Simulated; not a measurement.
# Electronic density of states of amorphous SiO₀.₄₉ by PBEsol, PBE, r²SCAN and HSE06

Amorphous SiO₀.₄₉. The cell has 85 atoms. It was melted and quenched with a machine-learned potential, then relaxed with PBE. The same atoms were then run with PBEsol, PBE, r²SCAN and HSE06, each at the Γ point alone. Each curve has its zero at its own highest filled level.

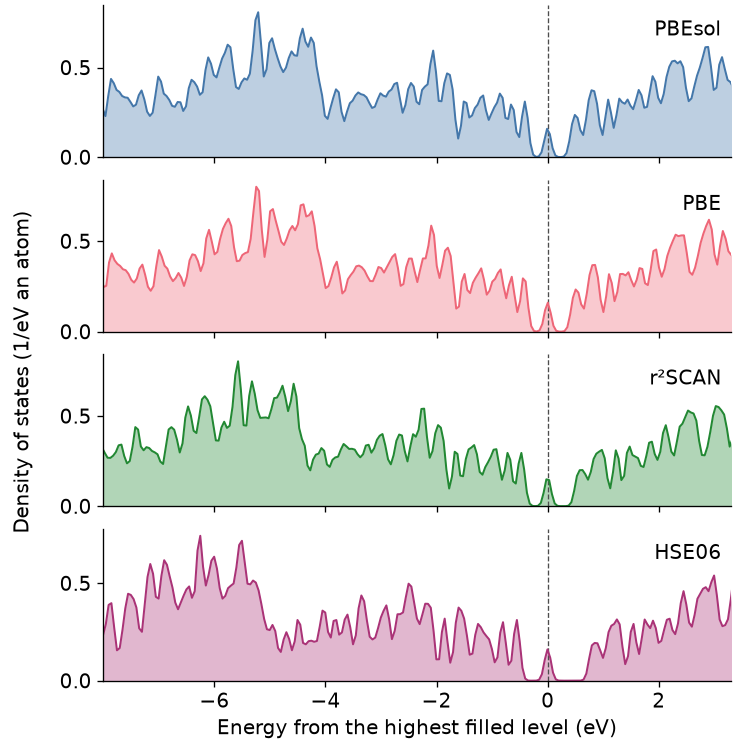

| functional | gap (eV) |
| --- | --- |
| PBEsol | 0.46 |
| PBE | 0.47 |
| r²SCAN | 0.54 |
| HSE06 | 0.80 |

From PBEsol to HSE06 the gap grows by 0.34 eV, from 0.46 to 0.80 eV.

Values given without a source come from calculations.

Run times and hardware (SCF and DOS, Si57O28, 85 atoms, k-mesh 1×1×1), all on 4 threads of Intel Xeon Platinum 8375C at 2.90GHz (Ice Lake), shared host:

| level | cutoff | wall time |
| --- | --- | --- |
| PBE | 420 eV | 14 s |
| HSE06 | 420 eV | 3.6 min |
| r2SCAN | 500 eV | 46 s |
| PBEsol | 420 eV | 14 s |
